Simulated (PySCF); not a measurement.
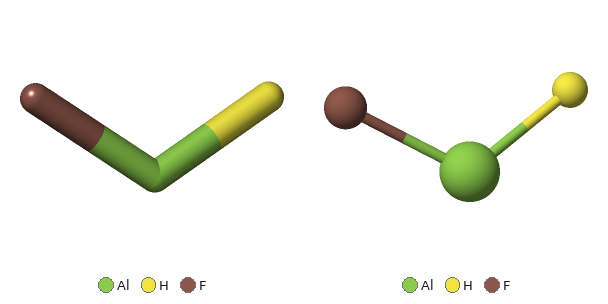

The same structure drawn twice, from different directions.

The species is neutral and a spin doublet. Computed geometry: PBE0/def2-TZVP optimisation.

**Give the formula.**

AlFH, 3 atoms: 1 aluminium, 1 fluorine and 1 hydrogen.

**What is the point group of this geometry?**

Cs.

**What is its SMILES?**

[F][AlH]

**How many bonds of each kind are drawn?**

1 Al–F, 1 Al–H.

The parts below concern this one geometry. Atoms keep their numbers from picture to picture.

### Spin distribution

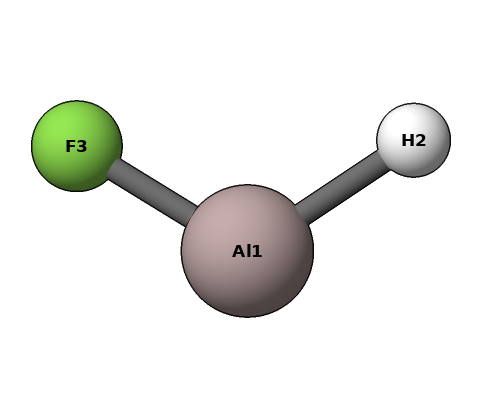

The questions are on Mulliken spin populations. Method: UKS-based PBE0, Al def2-TZVP, H def2-TZVP, F def2-TZVP; non-relativistic; density fitting (PySCF 2.14.0).

Give the Mulliken spin populations atom by atom.

```json
{"atom": "Al1", "value (e)": "0.79"}
{"atom": "H2", "value (e)": "0.19"}
{"atom": "F3", "value (e)": "0.02"}
```

### Dipole moment

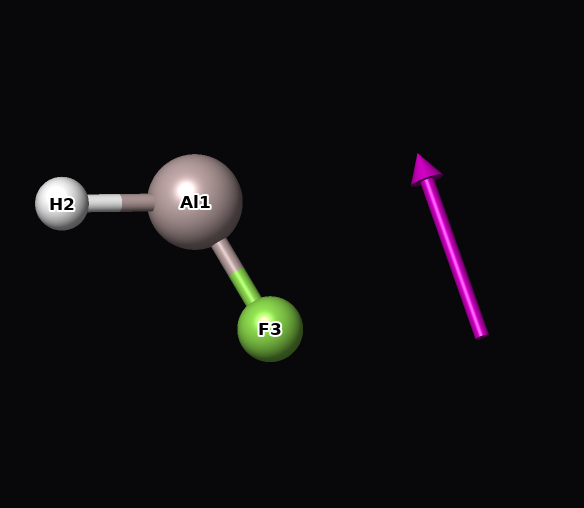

The arrow beside the molecule shows the direction of the dipole moment, from the negative to the positive end (its length means nothing). Properties computed with UKS-based PBE0, Al def2-TZVP, H def2-TZVP, F def2-TZVP; non-relativistic; density fitting (PySCF 2.14.0).

**Estimate the dipole moment.**

1.57 D; it points from the side of F3 to the side of H2 (the outermost atoms at the two ends).

### Vibrations

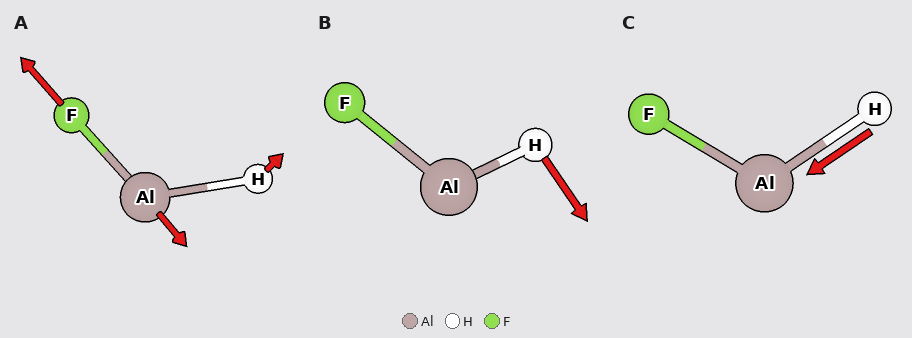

3 normal modes of one molecule or complex, as arrows. Harmonic vibrations computed with UKS-based PBE0, Al def2-TZVP, H def2-TZVP, F def2-TZVP; non-relativistic; density fitting (PySCF 2.14.0) at a stationary point of the same level.

**Match the panels to the wavenumbers 571 cm⁻¹, 816 cm⁻¹, 1794 cm⁻¹.**

A: 816 cm⁻¹, Al–F stretching
B: 571 cm⁻¹, F–Al–H bending
C: 1794 cm⁻¹, Al–H stretching

Mulliken values depend strongly on the basis set.

Run time: the PySCF run behind this (3 atoms in its input) took 19 s on 2 threads of Arm Neoverse V2. The host was shared with other jobs.
